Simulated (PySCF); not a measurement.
Run report: CH$_{3}$ClFSi, single-point calculation (part 2 of 2)

The same run, continued: CH$_{3}$ClFSi, multiplicity 2; MP2/ma-def2-TZVP, UHF (PySCF 2.14.0). The geometry was optimised with HF/SBKJC.

Geometry of the input (Å):
```
C  -0.1585  0.8495  -0.1059
Si -0.2515  -0.9227  0.5742
F  1.2635  -1.2318  1.2924
Cl -0.4089  -2.3349  -1.0905
H  -1.0641  1.1066  -0.6484
H  -0.0138  1.5513  0.7123
H  0.6948  0.9139  -0.7799
```

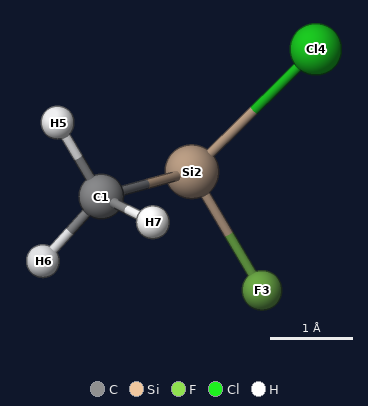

*The structure as given in the input (ball-and-stick view, seen at a tilt; atoms are numbered from 1 in the order of the input).*

Output, continued
```
MO #153 energy= 7.4089962543682    | 7.41044051496131   occ= 0 | 0
MO #154 energy= 7.411543432952     | 7.41364092715984   occ= 0 | 0
MO #155 energy= 7.41997648360363   | 7.42173179659519   occ= 0 | 0
MO #156 energy= 7.44244275999666   | 7.44519922402742   occ= 0 | 0
MO #157 energy= 7.45959170149764   | 7.46190355778473   occ= 0 | 0
MO #158 energy= 7.67553305834597   | 7.67858935220395   occ= 0 | 0
MO #159 energy= 8.92686722207523   | 8.9304572691554    occ= 0 | 0
MO #160 energy= 8.94498973243314   | 8.94863590762562   occ= 0 | 0
MO #161 energy= 9.14453289096639   | 9.14988060751764   occ= 0 | 0
MO #162 energy= 9.16739385587545   | 9.17110621498463   occ= 0 | 0
MO #163 energy= 9.32226411952194   | 9.32735427763027   occ= 0 | 0
MO #164 energy= 11.3577298961504   | 11.3671592611078   occ= 0 | 0
MO #165 energy= 11.5736712077626   | 11.575153372425    occ= 0 | 0
MO #166 energy= 11.5875941504764   | 11.5886641703266   occ= 0 | 0
MO #167 energy= 11.8826126686806   | 11.8867484703311   occ= 0 | 0
MO #168 energy= 23.2716653530285   | 23.2746222796362   occ= 0 | 0
MO #169 energy= 25.8715771958237   | 25.8732451334661   occ= 0 | 0
MO #170 energy= 58.754508047784    | 58.7562946262431   occ= 0 | 0

To work with the spin densities directly, `use mulliken_meta_spin()` only printing them here.

 ** Mulliken spin pop alpha/beta on meta-lowdin orthogonal AOs **
 ** Mulliken Spin Density (per AO)  **
spin_pop of  0 C 1s       -0.00000
spin_pop of  0 C 2s        0.01644
spin_pop of  0 C 3s        0.00006
spin_pop of  0 C 4s        0.00067
spin_pop of  0 C 5s        0.00028
spin_pop of  0 C 6s        0.00004
spin_pop of  0 C 2px       0.00457
spin_pop of  0 C 2py       0.05900
spin_pop of  0 C 2pz       0.01559
spin_pop of  0 C 3px       0.00058
spin_pop of  0 C 3py      -0.00013
spin_pop of  0 C 3pz       0.00027
spin_pop of  0 C 4px       0.00004
spin_pop of  0 C 4py       0.00014
spin_pop of  0 C 4pz      -0.00001
spin_pop of  0 C 5px       0.00003
spin_pop of  0 C 5py       0.00027
spin_pop of  0 C 5pz       0.00002
spin_pop of  0 C 3dxy      0.00006
spin_pop of  0 C 3dyz     -0.00017
spin_pop of  0 C 3dz^2     0.00015
spin_pop of  0 C 3dxz      0.00003
spin_pop of  0 C 3dx2-y2    0.00022
spin_pop of  0 C 4dxy      0.00017
spin_pop of  0 C 4dyz      0.00001
spin_pop of  0 C 4dz^2     0.00002
spin_pop of  0 C 4dxz     -0.00000
spin_pop of  0 C 4dx2-y2    0.00001
spin_pop of  0 C 4f-3      0.00003
spin_pop of  0 C 4f-2     -0.00001
spin_pop of  0 C 4f-1      0.00002
spin_pop of  0 C 4f+0      0.00001
spin_pop of  0 C 4f+1      0.00002
spin_pop of  0 C 4f+2      0.00009
spin_pop of  0 C 4f+3      0.00005
spin_pop of  1 Si 1s       -0.00000
spin_pop of  1 Si 2s        0.00006
spin_pop of  1 Si 3s        0.27000
spin_pop of  1 Si 4s        0.00197
spin_pop of  1 Si 5s        0.00001
spin_pop of  1 Si 6s        0.00001
spin_pop of  1 Si 2px       0.00000
spin_pop of  1 Si 2py       0.00000
spin_pop of  1 Si 2pz       0.00000
spin_pop of  1 Si 3px       0.24595
spin_pop of  1 Si 3py       0.02365
spin_pop of  1 Si 3pz       0.24154
spin_pop of  1 Si 4px       0.00038
spin_pop of  1 Si 4py       0.00041
spin_pop of  1 Si 4pz      -0.00017
spin_pop of  1 Si 5px      -0.00002
spin_pop of  1 Si 5py       0.00005
spin_pop of  1 Si 5pz       0.00001
spin_pop of  1 Si 6px       0.00001
spin_pop of  1 Si 6py       0.00000
spin_pop of  1 Si 6pz      -0.00000
spin_pop of  1 Si 7px       0.00000
spin_pop of  1 Si 7py      -0.00000
spin_pop of  1 Si 7pz       0.00000
spin_pop of  1 Si 3dxy      0.00059
spin_pop of  1 Si 3dyz     -0.00055
spin_pop of  1 Si 3dz^2    -0.00015
spin_pop of  1 Si 3dxz      0.01201
spin_pop of  1 Si 3dx2-y2    0.00342
spin_pop of  1 Si 4dxy      0.00004
spin_pop of  1 Si 4dyz     -0.00002
spin_pop of  1 Si 4dz^2    -0.00001
spin_pop of  1 Si 4dxz     -0.00003
spin_pop of  1 Si 4dx2-y2   -0.00014
spin_pop of  1 Si 4f-3      0.00002
spin_pop of  1 Si 4f-2     -0.00005
spin_pop of  1 Si 4f-1      0.00004
spin_pop of  1 Si 4f+0     -0.00008
spin_pop of  1 Si 4f+1     -0.00006
spin_pop of  1 Si 4f+2      0.00013
spin_pop of  1 Si 4f+3     -0.00004
spin_pop of  2 F 1s       -0.00000
spin_pop of  2 F 2s        0.00198
spin_pop of  2 F 3s        0.00009
spin_pop of  2 F 4s        0.00006
spin_pop of  2 F 5s        0.00015
spin_pop of  2 F 6s        0.00010
spin_pop of  2 F 2px       0.02827
spin_pop of  2 F 2py      -0.00054
spin_pop of  2 F 2pz       0.00216
spin_pop of  2 F 3px       0.00110
spin_pop of  2 F 3py       0.00008
spin_pop of  2 F 3pz       0.00159
spin_pop of  2 F 4px      -0.00010
spin_pop of  2 F 4py      -0.00001
spin_pop of  2 F 4pz       0.00007
spin_pop of  2 F 5px       0.00009
spin_pop of  2 F 5py      -0.00001
spin_pop of  2 F 5pz       0.00000
spin_pop of  2 F 3dxy      0.00002
spin_pop of  2 F 3dyz     -0.00000
spin_pop of  2 F 3dz^2     0.00001
spin_pop of  2 F 3dxz      0.00003
spin_pop of  2 F 3dx2-y2   -0.00004
spin_pop of  2 F 4dxy     -0.00000
spin_pop of  2 F 4dyz      0.00000
spin_pop of  2 F 4dz^2     0.00003
spin_pop of  2 F 4dxz     -0.00000
spin_pop of  2 F 4dx2-y2    0.00001
spin_pop of  2 F 4f-3      0.00000
spin_pop of  2 F 4f-2     -0.00000
spin_pop of  2 F 4f-1      0.00000
spin_pop of  2 F 4f+0      0.00000
spin_pop of  2 F 4f+1      0.00000
spin_pop of  2 F 4f+2      0.00000
spin_pop of  2 F 4f+3      0.00000
spin_pop of  3 Cl 1s       -0.00000
spin_pop of  3 Cl 2s       -0.00000
spin_pop of  3 Cl 3s        0.00144
spin_pop of  3 Cl 4s        0.00013
spin_pop of  3 Cl 5s        0.00014
spin_pop of  3 Cl 6s        0.00008
spin_pop of  3 Cl 2px       0.00000
spin_pop of  3 Cl 2py       0.00000
spin_pop of  3 Cl 2pz       0.00000
spin_pop of  3 Cl 3px       0.00723
spin_pop of  3 Cl 3py      -0.00097
spin_pop of  3 Cl 3pz       0.05529
spin_pop of  3 Cl 4px       0.00099
spin_pop of  3 Cl 4py       0.00018
spin_pop of  3 Cl 4pz       0.00069
spin_pop of  3 Cl 5px       0.00000
spin_pop of  3 Cl 5py       0.00008
spin_pop of  3 Cl 5pz       0.00001
spin_pop of  3 Cl 6px       0.00000
spin_pop of  3 Cl 6py      -0.00001
spin_pop of  3 Cl 6pz       0.00005
spin_pop of  3 Cl 7px       0.00000
spin_pop of  3 Cl 7py      -0.00001
spin_pop of  3 Cl 7pz       0.00002
spin_pop of  3 Cl 3dxy     -0.00006
spin_pop of  3 Cl 3dyz     -0.00052
spin_pop of  3 Cl 3dz^2    -0.00078
spin_pop of  3 Cl 3dxz      0.00008
spin_pop of  3 Cl 3dx2-y2    0.00014
spin_pop of  3 Cl 4dxy      0.00007
spin_pop of  3 Cl 4dyz     -0.00002
spin_pop of  3 Cl 4dz^2     0.00003
spin_pop of  3 Cl 4dxz      0.00000
spin_pop of  3 Cl 4dx2-y2   -0.00000
spin_pop of  3 Cl 4f-3      0.00000
spin_pop of  3 Cl 4f-2      0.00001
spin_pop of  3 Cl 4f-1      0.00000
spin_pop of  3 Cl 4f+0      0.00002
spin_pop of  3 Cl 4f+1      0.00001
spin_pop of  3 Cl 4f+2      0.00001
spin_pop of  3 Cl 4f+3      0.00000
spin_pop of  4 H 1s       -0.00595
spin_pop of  4 H 2s        0.00001
spin_pop of  4 H 3s        0.00003
spin_pop of  4 H 2px      -0.00001
spin_pop of  4 H 2py       0.00001
spin_pop of  4 H 2pz      -0.00000
spin_pop of  5 H 1s       -0.00645
spin_pop of  5 H 2s        0.00001
spin_pop of  5 H 3s        0.00003
spin_pop of  5 H 2px      -0.00000
spin_pop of  5 H 2py       0.00002
spin_pop of  5 H 2pz      -0.00002
spin_pop of  6 H 1s        0.01433
spin_pop of  6 H 2s        0.00086
spin_pop of  6 H 3s        0.00008
spin_pop of  6 H 2px       0.00003
spin_pop of  6 H 2py      -0.00001
spin_pop of  6 H 2pz      -0.00001
 ** Mulliken Spin Density (per atom)  **
spin density of  0 C =      0.09858
spin density of  1 Si =      0.79897
spin density of  2 F =      0.03513
spin density of  3 Cl =      0.06435
spin density of  4 H =     -0.00591
spin density of  5 H =     -0.00641
spin density of  6 H =      0.01529
 ** Mulliken pop alpha/beta on meta-lowdin orthogonal AOs **
 ** Mulliken pop       alpha | beta **
pop of  0 C 1s        0.99999 | 0.99999
pop of  0 C 2s        0.54671 | 0.53027
pop of  0 C 3s        0.00092 | 0.00086
pop of  0 C 4s        0.00234 | 0.00167
pop of  0 C 5s        0.00034 | 0.00006
pop of  0 C 6s        0.00024 | 0.00020
pop of  0 C 2px       0.56928 | 0.56471
pop of  0 C 2py       0.61879 | 0.55979
pop of  0 C 2pz       0.57627 | 0.56067
pop of  0 C 3px       0.00134 | 0.00076
pop of  0 C 3py       0.00082 | 0.00095
pop of  0 C 3pz       0.00112 | 0.00085
pop of  0 C 4px       0.00029 | 0.00025
pop of  0 C 4py       0.00095 | 0.00081
pop of  0 C 4pz       0.00036 | 0.00037
pop of  0 C 5px       0.00032 | 0.00029
pop of  0 C 5py       0.00056 | 0.00029
pop of  0 C 5pz       0.00033 | 0.00031
pop of  0 C 3dxy      0.00029 | 0.00023
pop of  0 C 3dyz      0.00103 | 0.00120
pop of  0 C 3dz^2     0.00080 | 0.00065
pop of  0 C 3dxz      0.00116 | 0.00113
pop of  0 C 3dx2-y2    0.00176 | 0.00154
pop of  0 C 4dxy      0.00036 | 0.00020
pop of  0 C 4dyz      0.00027 | 0.00026
pop of  0 C 4dz^2     0.00009 | 0.00007
pop of  0 C 4dxz      0.00016 | 0.00016
pop of  0 C 4dx2-y2    0.00013 | 0.00013
pop of  0 C 4f-3      0.00014 | 0.00011
pop of  0 C 4f-2      0.00006 | 0.00007
pop of  0 C 4f-1      0.00017 | 0.00015
pop of  0 C 4f+0      0.00004 | 0.00004
pop of  0 C 4f+1      0.00005 | 0.00003
pop of  0 C 4f+2      0.00098 | 0.00089
pop of  0 C 4f+3      0.00005 | 0.00001
pop of  1 Si 1s        1.00000 | 1.00000
pop of  1 Si 2s        0.99995 | 0.99989
pop of  1 Si 3s        0.69363 | 0.42363
pop of  1 Si 4s        0.00396 | 0.00200
pop of  1 Si 5s        0.00028 | 0.00026
pop of  1 Si 6s        0.00029 | 0.00028
pop of  1 Si 2px       1.00000 | 1.00000
pop of  1 Si 2py       1.00000 | 1.00000
pop of  1 Si 2pz       1.00000 | 1.00000
pop of  1 Si 3px       0.37865 | 0.13270
pop of  1 Si 3py       0.31398 | 0.29033
pop of  1 Si 3pz       0.39784 | 0.15631
pop of  1 Si 4px       0.00321 | 0.00283
pop of  1 Si 4py       0.00475 | 0.00434
pop of  1 Si 4pz       0.00296 | 0.00313
pop of  1 Si 5px       0.00057 | 0.00059
pop of  1 Si 5py       0.00048 | 0.00043
pop of  1 Si 5pz       0.00029 | 0.00028
pop of  1 Si 6px       0.00001 | 0.00001
pop of  1 Si 6py       0.00007 | 0.00007
pop of  1 Si 6pz       0.00008 | 0.00008
pop of  1 Si 7px       0.00001 | 0.00001
pop of  1 Si 7py       0.00007 | 0.00007
pop of  1 Si 7pz       0.00006 | 0.00006
pop of  1 Si 3dxy      0.00402 | 0.00344
pop of  1 Si 3dyz      0.00597 | 0.00652
pop of  1 Si 3dz^2     0.00464 | 0.00479
pop of  1 Si 3dxz      0.01687 | 0.00486
pop of  1 Si 3dx2-y2    0.01000 | 0.00658
pop of  1 Si 4dxy      0.00055 | 0.00051
pop of  1 Si 4dyz      0.00113 | 0.00115
pop of  1 Si 4dz^2     0.00041 | 0.00041
pop of  1 Si 4dxz      0.00072 | 0.00075
pop of  1 Si 4dx2-y2    0.00124 | 0.00138
pop of  1 Si 4f-3      0.00042 | 0.00039
pop of  1 Si 4f-2      0.00054 | 0.00060
pop of  1 Si 4f-1      0.00035 | 0.00031
pop of  1 Si 4f+0      0.00016 | 0.00024
pop of  1 Si 4f+1      0.00067 | 0.00073
pop of  1 Si 4f+2      0.00087 | 0.00074
pop of  1 Si 4f+3      0.00027 | 0.00032
pop of  2 F 1s        1.00000 | 1.00000
pop of  2 F 2s        0.93530 | 0.93332
pop of  2 F 3s        0.00087 | 0.00079
pop of  2 F 4s        0.00055 | 0.00049
pop of  2 F 5s        0.00046 | 0.00031
pop of  2 F 6s        0.00025 | 0.00015
pop of  2 F 2px       0.91633 | 0.88807
pop of  2 F 2py       0.97315 | 0.97369
pop of  2 F 2pz       0.95983 | 0.95768
pop of  2 F 3px       0.00126 | 0.00016
pop of  2 F 3py       0.00158 | 0.00150
pop of  2 F 3pz       0.00235 | 0.00076
pop of  2 F 4px       0.00165 | 0.00175
pop of  2 F 4py       0.00106 | 0.00107
pop of  2 F 4pz       0.00114 | 0.00107
pop of  2 F 5px       0.00024 | 0.00016
pop of  2 F 5py       0.00028 | 0.00030
pop of  2 F 5pz       0.00029 | 0.00028
pop of  2 F 3dxy      0.00072 | 0.00070
pop of  2 F 3dyz      0.00017 | 0.00018
pop of  2 F 3dz^2     0.00048 | 0.00047
pop of  2 F 3dxz      0.00119 | 0.00116
pop of  2 F 3dx2-y2    0.00109 | 0.00112
pop of  2 F 4dxy      0.00011 | 0.00012
pop of  2 F 4dyz      0.00003 | 0.00003
pop of  2 F 4dz^2     0.00010 | 0.00007
pop of  2 F 4dxz      0.00019 | 0.00019
pop of  2 F 4dx2-y2    0.00019 | 0.00019
pop of  2 F 4f-3      0.00002 | 0.00002
pop of  2 F 4f-2      0.00001 | 0.00001
pop of  2 F 4f-1      0.00000 | 0.00000
pop of  2 F 4f+0      0.00001 | 0.00001
pop of  2 F 4f+1      0.00002 | 0.00002
pop of  2 F 4f+2      0.00003 | 0.00003
pop of  2 F 4f+3      0.00002 | 0.00002
pop of  3 Cl 1s        1.00000 | 1.00000
pop of  3 Cl 2s        0.99997 | 0.99997
pop of  3 Cl 3s        0.94214 | 0.94070
pop of  3 Cl 4s        0.00086 | 0.00072
pop of  3 Cl 5s        0.00068 | 0.00054
pop of  3 Cl 6s        0.00028 | 0.00020
pop of  3 Cl 2px       1.00000 | 1.00000
pop of  3 Cl 2py       1.00000 | 1.00000
pop of  3 Cl 2pz       1.00000 | 0.99999
pop of  3 Cl 3px       0.97456 | 0.96733
pop of  3 Cl 3py       0.89761 | 0.89858
pop of  3 Cl 3pz       0.88220 | 0.82691
pop of  3 Cl 4px       0.00132 | 0.00033
pop of  3 Cl 4py       0.00105 | 0.00087
pop of  3 Cl 4pz       0.00132 | 0.00064
pop of  3 Cl 5px       0.00033 | 0.00033
pop of  3 Cl 5py       0.00047 | 0.00039
pop of  3 Cl 5pz       0.00064 | 0.00063
pop of  3 Cl 6px       0.00014 | 0.00013
pop of  3 Cl 6py       0.00008 | 0.00009
pop of  3 Cl 6pz       0.00012 | 0.00007
pop of  3 Cl 7px       0.00007 | 0.00007
pop of  3 Cl 7py       0.00004 | 0.00005
pop of  3 Cl 7pz       0.00007 | 0.00004
pop of  3 Cl 3dxy      0.00064 | 0.00070
pop of  3 Cl 3dyz      0.00443 | 0.00495
pop of  3 Cl 3dz^2     0.00140 | 0.00218
pop of  3 Cl 3dxz      0.00077 | 0.00069
pop of  3 Cl 3dx2-y2    0.00117 | 0.00103
pop of  3 Cl 4dxy      0.00015 | 0.00008
pop of  3 Cl 4dyz      0.00020 | 0.00021
pop of  3 Cl 4dz^2     0.00018 | 0.00016
pop of  3 Cl 4dxz      0.00008 | 0.00008
pop of  3 Cl 4dx2-y2    0.00007 | 0.00007
pop of  3 Cl 4f-3      0.00003 | 0.00003
pop of  3 Cl 4f-2      0.00009 | 0.00008
pop of  3 Cl 4f-1      0.00026 | 0.00026
pop of  3 Cl 4f+0      0.00008 | 0.00006
pop of  3 Cl 4f+1      0.00004 | 0.00003
pop of  3 Cl 4f+2      0.00018 | 0.00017
pop of  3 Cl 4f+3      0.00003 | 0.00003
pop of  4 H 1s        0.42895 | 0.43490
pop of  4 H 2s        0.00210 | 0.00208
pop of  4 H 3s        0.00103 | 0.00101
pop of  4 H 2px       0.00038 | 0.00039
pop of  4 H 2py       0.00008 | 0.00007
pop of  4 H 2pz       0.00017 | 0.00018
pop of  5 H 1s        0.42907 | 0.43553
pop of  5 H 2s        0.00211 | 0.00210
pop of  5 H 3s        0.00102 | 0.00099
pop of  5 H 2px       0.00001 | 0.00002
pop of  5 H 2py       0.00034 | 0.00032
pop of  5 H 2pz       0.00028 | 0.00030
pop of  6 H 1s        0.43650 | 0.42217
pop of  6 H 2s        0.00301 | 0.00214
pop of  6 H 3s        0.00112 | 0.00104
pop of  6 H 2px       0.00036 | 0.00033
pop of  6 H 2py       0.00002 | 0.00004
pop of  6 H 2pz       0.00023 | 0.00025
In total            25.00000 | 24.00000
 ** Mulliken atomic charges   ( Nelec_alpha | Nelec_beta ) **
charge of  0C =     -0.55847  (     3.32853      3.22995 )
charge of  1Si =      1.09904  (     6.84997      6.05099 )
charge of  2F =     -0.56683  (     4.80098      4.76585 )
charge of  3Cl =     -0.36309  (     8.71372      8.64937 )
charge of  4H =      0.12866  (     0.43272      0.43863 )
charge of  5H =      0.12791  (     0.43284      0.43925 )
charge of  6H =      0.13278  (     0.44125      0.42597 )
Dipole moment(X, Y, Z, Debye): -1.55112,  2.65388,  0.35735
```

Summary

```json
{"quantity": "outcome", "value": "converged"}
{"quantity": "total energy", "value": "−888.353817 hartree"}
{"quantity": "SCF energy", "value": "−887.651778 hartree"}
{"quantity": "correlation energy", "value": "−0.702039 hartree"}
{"quantity": "basis functions", "value": "170"}
{"quantity": "⟨S²⟩", "value": "0.756"}
{"quantity": "wall time", "value": "11 s"}
{"quantity": "peak memory", "value": "0.29 GiB"}
```

Remarks

Also noted for this run: the logged alpha LUMO, the gap or both are in doubt.

Hardware used: one thread of Arm Neoverse V2. The host was shared with other jobs.
